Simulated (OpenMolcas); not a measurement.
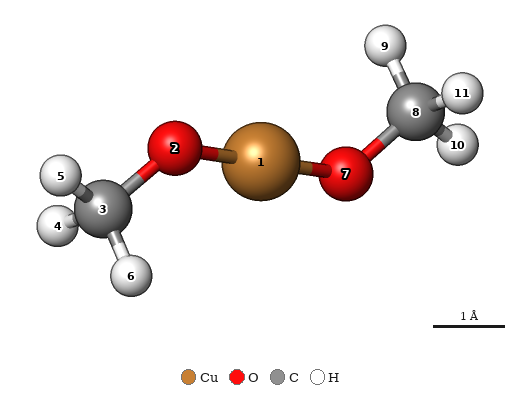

Fig. 1: The structure as given in the input (ball-and-stick view, seen at a tilt; atoms are numbered from 1 in the order of the input). Sticks mark near contacts. Bond lengths as drawn: Cu–O 1.69 Å, C–H 1.10 Å and C–O 1.38 Å.

**C2H6CuO2: excited-state calculation (part 1 of 4)**

The run: excited-state calculation of C2H6CuO2 (Cu(OMe)2), multiplicity 2. Method and program: MC-PDFT (ftrevPBE)/ANO-R1, sfX2C (OpenMolcas 26.06).

The geometry comes from this level: GFN2-xTB.

### Input
```
* C2H6CuO2 MC-PDFT
&GATEWAY
Coord
mol.xyz
Basis
ANO-R1
Group
NoSym
RICD
&SEWARD
&RASSCF
FileOrb
$CurrDir/step2.RasOrb
Spin
2
Nactel
9 0 0
Inactive
27
Ras2
5
CIRoot
5 5 1
OrbListing
Nothing
&MCPDFT
KSDFT
FT:revPBE
```

### File mol.xyz
```
11

Cu     0.032320     0.000370    -0.000780
O      0.025340    -0.212450     1.679290
C      0.085270    -1.373800     2.428010
H     -0.752870    -2.043550     2.193000
H      0.045770    -1.112640     3.492240
H      1.011960    -1.928580     2.231170
O      0.012740     0.213390    -1.681620
C     -0.092480     1.373710    -2.427430
H     -1.030060     1.903620    -2.209830
H     -0.069720     1.113800    -3.492370
H      0.731720     2.066130    -2.211690
```

Run on 1 thread of Arm Neoverse V2, 24 GiB of memory available, shared host.

Launched with:
```bash
export MOLCAS_MEM=1860
pymolcas step6.inp > step6.log
```

### What the program printed
```
--- Start Module: gateway ---

                                              &GATEWAY

                       available to each process: 1.9 GB of memory, 1 thread

++    Symmetry information:
      ---------------------

                    Character Table for C1

                             E
                    a        1  x, y, xy, Rz, z, xz, Ry, yz, Rx, I
--

++    Basis set information:
      ----------------------

      Basis set label: CU.ANO-R...5S3P2D1F.

      Electronic valence basis set:
      ------------------
      Associated Effective Charge  29.000000 au
      Associated Actual Charge     29.000000 au
      Nuclear Model: Finite nucleus - Gaussian distribution
        Gaussian exponent, Xi/bohr**(-2):  2.76660E+08

      Shell  nPrim  nBasis  Cartesian Spherical Contaminant
         s      21       5        X
         p      13       3        X
         d       9       2                 X
         f       5       1                 X

      Basis set label: O.ANO-R...3S2P1D.

      Electronic valence basis set:
      ------------------
      Associated Effective Charge   8.000000 au
      Associated Actual Charge      8.000000 au
      Nuclear Model: Finite nucleus - Gaussian distribution
        Gaussian exponent, Xi/bohr**(-2):  5.86314E+08

      Shell  nPrim  nBasis  Cartesian Spherical Contaminant
         s      13       3        X
         p       8       2        X
         d       4       1                 X

      Basis set label: C.ANO-R...3S2P1D.

      Electronic valence basis set:
      ------------------
      Associated Effective Charge   6.000000 au
      Associated Actual Charge      6.000000 au
      Nuclear Model: Finite nucleus - Gaussian distribution
        Gaussian exponent, Xi/bohr**(-2):  6.80775E+08

      Shell  nPrim  nBasis  Cartesian Spherical Contaminant
         s      12       3        X
         p       7       2        X
         d       3       1                 X

      Basis set label: H.ANO-R...2S1P.

      Electronic valence basis set:
      ------------------
      Associated Effective Charge   1.000000 au
      Associated Actual Charge      1.000000 au
      Nuclear Model: Finite nucleus - Gaussian distribution
        Gaussian exponent, Xi/bohr**(-2):  2.12482E+09

      Shell  nPrim  nBasis  Cartesian Spherical Contaminant
         s       7       2        X
         p       4       1        X

      Basis set label: O.ANO-R...3S2P1D.

      Electronic valence basis set:
      ------------------
      Associated Effective Charge   8.000000 au
      Associated Actual Charge      8.000000 au
      Nuclear Model: Finite nucleus - Gaussian distribution
        Gaussian exponent, Xi/bohr**(-2):  5.86314E+08

      Shell  nPrim  nBasis  Cartesian Spherical Contaminant
         s      13       3        X
         p       8       2        X
         d       4       1                 X

      Basis set label: C.ANO-R...3S2P1D.

      Electronic valence basis set:
      ------------------
      Associated Effective Charge   6.000000 au
      Associated Actual Charge      6.000000 au
      Nuclear Model: Finite nucleus - Gaussian distribution
        Gaussian exponent, Xi/bohr**(-2):  6.80775E+08

      Shell  nPrim  nBasis  Cartesian Spherical Contaminant
         s      12       3        X
         p       7       2        X
         d       3       1                 X

      Basis set label: H.ANO-R...2S1P.

      Electronic valence basis set:
      ------------------
      Associated Effective Charge   1.000000 au
      Associated Actual Charge      1.000000 au
      Nuclear Model: Finite nucleus - Gaussian distribution
        Gaussian exponent, Xi/bohr**(-2):  2.12482E+09

      Shell  nPrim  nBasis  Cartesian Spherical Contaminant
         s       7       2        X
         p       4       1        X
--

++    Molecular structure info:
      -------------------------

                    ************************************************
                    **** Cartesian Coordinates / bohr, angstrom ****
                    ************************************************

     Center  Label                x              y              z                     x              y              z
        1      CU1              0.061076       0.000699      -0.001474              0.032320       0.000370      -0.000780
        2      O2               0.047886      -0.401472       3.173398              0.025340      -0.212450       1.679290
        3      C3               0.161137      -2.596106       4.588274              0.085270      -1.373800       2.428010
        4      H4              -1.422718      -3.861750       4.144169             -0.752870      -2.043550       2.193000
        5      H5               0.086493      -2.102585       6.599377              0.045770      -1.112640       3.492240
        6      H6               1.912327      -3.644488       4.216300              1.011960      -1.928580       2.231170
        7      O7               0.024075       0.403249      -3.177801              0.012740       0.213390      -1.681620
        8      C8              -0.174762       2.595936      -4.587178             -0.092480       1.373710      -2.427430
        9      H9              -1.946531       3.597320      -4.175973             -1.030060       1.903620      -2.209830
       10      H10             -0.131752       2.104777      -6.599623             -0.069720       1.113800      -3.492370
       11      H11              1.382750       3.904420      -4.179488              0.731720       2.066130      -2.211690

                    ***************************************
                    *    InterNuclear Distances / bohr    *
                    ***************************************

               1 CU1           2 O2            3 C3            4 H4            5 H5            6 H6
    1 CU1      0.000000
    2 O2       3.200270        0.000000
    3 C3       5.274390        2.613640        0.000000
    4 H4       5.857176        3.883116        2.075495        0.000000
    5 H5       6.927892        3.825259        2.072117        3.376451        0.000000
    6 H6       5.874023        3.883418        2.074641        3.342893        3.374936        0.000000
    7 O7       3.201948        6.402021        8.326274        8.596201       10.093380        8.638426
    8 C8       5.274424        8.322293       10.547940       10.931401       12.136036       10.990908
    9 H9       5.864522        8.601239       10.936765       11.186460       12.358410       11.737327
   10 H10      6.928196       10.090862       12.138909       12.356986       13.855076       12.418394
   11 H11      5.868702        8.624820       10.982842       11.724646       12.407592       11.302908

               7 O7            8 C8            9 H9           10 H10          11 H11
    7 O7       0.000000
    8 C8       2.614145        0.000000
    9 H9       3.883521        2.076301        0.000000
   10 H10      3.824702        2.071961        3.375676        0.000000
   11 H11      3.886846        2.074653        3.343417        3.374831        0.000000

                    *******************************************
                    *    InterNuclear Distances / angstrom    *
                    *******************************************

               1 CU1           2 O2            3 C3            4 H4            5 H5            6 H6
    1 CU1      0.000000
    2 O2       1.693510        0.000000
    3 C3       2.791087        1.383079        0.000000
    4 H4       3.099484        2.054857        1.098305        0.000000
    5 H5       3.666082        2.024240        1.096517        1.786741        0.000000
    6 H6       3.108399        2.055016        1.097853        1.768983        1.785939        0.000000
    7 O7       1.694398        3.387804        4.406074        4.548914        5.341187        4.571258
    8 C8       2.791105        4.403968        5.581729        5.784648        6.422114        5.816138
    9 H9       3.103371        4.551579        5.787487        5.919620        6.539789        6.211126
   10 H10      3.666243        5.339854        6.423634        6.539035        7.331790        6.571531
   11 H11      3.105583        4.564058        5.811870        6.204415        6.565815        5.981241

               7 O7            8 C8            9 H9           10 H10          11 H11
    7 O7       0.000000
    8 C8       1.383346        0.000000
    9 H9       2.055071        1.098731        0.000000
   10 H10      2.023945        1.096434        1.786331        0.000000
   11 H11      2.056831        1.097859        1.769260        1.785883        0.000000

                    **************************************
                    *    Valence Bond Angles / degree    *
                    **************************************
                          Atom centers                 Phi
                      2 O2       3 C3       4 H4       111.29
                      2 O2       3 C3       5 H5       108.90
                      2 O2       3 C3       6 H6       111.34
                      4 H4       3 C3       5 H5       108.99
                      4 H4       3 C3       6 H6       107.32
                      5 H5       3 C3       6 H6       108.95
                      7 O7       8 C8       9 H9       111.26
                      7 O7       8 C8      10 H10      108.86
                      7 O7       8 C8      11 H11      111.47
                      9 H9       8 C8      10 H10      108.93
                      9 H9       8 C8      11 H11      107.31
                     10 H10      8 C8      11 H11      108.95
--

            Nuclear Potential Energy            341.52688551 au

--- Stop Module: gateway /rc=_RC_ALL_IS_WELL_ ---
--- Module gateway spent 2 seconds ---

--- Start Module: seward ---

                                              &SEWARD

                       available to each process: 1.9 GB of memory, 1 thread

               SEWARD will generate:
                  Multipole Moment integrals up to order  2
                  Kinetic Energy integrals
                  Nuclear Attraction integrals (finite nuclei - Gaussian type)
                  One-Electron Hamiltonian integrals
                  Velocity integrals
                  Relativistic X2C integrals
                  Orbital angular momentum around (  0.0377   0.0005  -0.0012 )
                  Velocity quadrupole around (  0.0377   0.0005  -0.0012 )
                  Atomic mean-field integrals
                  RI decomposed two-electron repulsion integrals stored Cholesky style
                   - acCD auxiliary basis
                   - CD Threshold:   1.00E-04

                   Integrals are discarded if absolute value <: 1.00E-14
                   Integral cutoff threshold is set to       <: 1.00E-16

            Nuclear Potential Energy            341.52688551 au

      Basis set specifications :
      Symmetry species         a
      Basis functions          117

--- Stop Module: seward /rc=_RC_ALL_IS_WELL_ ---
--- Module seward spent 5 seconds ---

--- Start Module: rasscf ---

                                              &RASSCF

                       available to each process: 1.9 GB of memory, 1 thread

      Header of the ONEINT file:
      --------------------------

      OrdInt status: non-squared

      Cartesian coordinates in angstrom:
      -----------------------------------------------------
      No.  Label        X            Y            Z
      -----------------------------------------------------
       1   CU1        0.03232000   0.00037000  -0.00078000
       2   O2         0.02534000  -0.21245000   1.67929000
       3   C3         0.08527000  -1.37380000   2.42801000
       4   H4        -0.75287000  -2.04355000   2.19300000
       5   H5         0.04577000  -1.11264000   3.49224000
       6   H6         1.01196000  -1.92858000   2.23117000
       7   O7         0.01274000   0.21339000  -1.68162000
       8   C8        -0.09248000   1.37371000  -2.42743000
       9   H9        -1.03006000   1.90362000  -2.20983000
      10   H10       -0.06972000   1.11380000  -3.49237000
      11   H11        0.73172000   2.06613000  -2.21169000
      -----------------------------------------------------
      Nuclear repulsion energy =  341.52688551

++    Wave function specifications:
      -----------------------------

      Number of closed shell electrons          54
      Number of electrons in active shells       9
      Max number of holes in RAS1 space          0
      Max nr of electrons in RAS3 space          0
      Number of inactive orbitals               27
      Number of active orbitals                  5
      Number of secondary orbitals              85
      Spin quantum number                      0.5
      State symmetry                             1
--

++    Orbital specifications:
      -----------------------

      Symmetry species                           1
                                                 a
      Frozen orbitals                            0
      Inactive orbitals                         27
      Active orbitals                            5
      RAS1 orbitals                              0
      RAS2 orbitals                              5
      RAS3 orbitals                              0
      Secondary orbitals                        85
      Deleted orbitals                           0
      Number of basis functions                117
--

++    CI expansion specifications:
      ----------------------------

      Number of CSFs                             5
      Number of determinants                     5
      Number of root(s) required                 5
      Root chosen for geometry opt.              5
      CI roots used                              1     2     3     4     5
      weights                                0.200 0.200 0.200 0.200 0.200
      highest root included in the CI            5
      max. size of the explicit Hamiltonian      5
--

++    Optimization specifications:
      ----------------------------

      RASSCF algorithm: LK RI/DF
      Maximum number of macro iterations       200
      Maximum number of SX iterations          100
      Threshold for RASSCF energy            1.000E-08
      Threshold for max MO rotation          1.000E-01
      Threshold for max BLB element          1.000E-04
      Level shift parameter                  5.000E-01
      Make Quasi-Newton update
--

      The MO-coefficients are taken from the file:
      step2.RasOrb
      Title: RASSCF average (pseudo-natural) orbitals

      Total molecular charge    0.00

      ************************************************************************************************************************
      *                                            Wave function control section                                             *
      ************************************************************************************************************************

                                         RASSCF iterations: Energy and convergence statistics
                                         ----------------------------------------------------

          iter iter root      energy       change     param      element    value   shift minimum  type update hh:mm:ss
 Nr of preliminary CI iterations:   1
      Total energies have been shifted. Add                -1000.00 au
        1   1    3    0  -882.30888719    0.00E+00   4.07E-06   24  33 1 -1.02E-05   0.73   0.00    SX    NO    0:00:00
        2   1    3    0  -882.30888719   -2.71E-10  -3.11E-06   24  33 1 -7.74E-06   0.73   0.00    SX    NO    0:00:00
        3   1    3    0  -882.30888719   -1.26E-10  -2.41E-06   24  33 1 -6.01E-06   0.73   0.00    SX    NO    0:00:00
        4   1    3    0  -882.30888719   -3.43E-11  -1.85E-06   24  33 1 -4.60E-06   0.73   0.00    SX    NO    0:00:00
      Convergence after  4 iterations
        5   1    3    0  -882.30888719   -2.09E-11  -1.85E-06   24  33 1 -3.57E-06   0.73   0.00    SX    NO    0:00:00

      ************************************************************************************************************************
                                                      Wave function printout:
                       occupation of active orbitals, and spin coupling of open shells (u,d: Spin up or down)
      ************************************************************************************************************************

      Note: transformation to natural orbitals
      has been made, which may change the order of the CSFs.

      printout of CI-coefficients larger than  0.05 for root  1
      energy=   -1882.330097
      conf/sym  11111     Coeff  Weight
             1  2222u  -0.49457 0.24460
             2  222u2   0.21093 0.04449
             3  22u22   0.46116 0.21267
             4  2u222  -0.64934 0.42165
             5  u2222   0.27675 0.07659

      printout of CI-coefficients larger than  0.05 for root  2
      energy=   -1882.323726
      conf/sym  11111     Coeff  Weight
             1  2222u   0.33769 0.11403
             2  222u2   0.53948 0.29104
             3  22u22  -0.47892 0.22936
             4  2u222  -0.17549 0.03080
             5  u2222   0.57859 0.33477

      printout of CI-coefficients larger than  0.05 for root  3
      energy=   -1882.312035
      conf/sym  11111     Coeff  Weight
             1  2222u   0.71708 0.51420
             2  222u2  -0.08056 0.00649
             3  22u22   0.66259 0.43902
             5  u2222   0.20004 0.04002

      printout of CI-coefficients larger than  0.05 for root  4
      energy=   -1882.289314
      conf/sym  11111     Coeff  Weight
             1  2222u   0.25339 0.06421
             2  222u2  -0.60941 0.37138
             3  22u22  -0.34479 0.11888
             4  2u222  -0.66416 0.44111
             5  u2222  -0.06650 0.00442

      printout of CI-coefficients larger than  0.05 for root  5
      energy=   -1882.289264
      conf/sym  11111     Coeff  Weight
             1  2222u  -0.25092 0.06296
             2  222u2  -0.53535 0.28660
             4  2u222   0.32584 0.10617
             5  u2222   0.73770 0.54420

      Natural orbitals and occupation numbers for root  1
      sym 1:   2.000000   1.000000   2.000000   2.000000   2.000000
```

The OpenMolcas run behind this (11 atoms in its input) took 25 s of wall time on one thread of Arm Neoverse V2. The machine was shared with other jobs, which can slow a run.
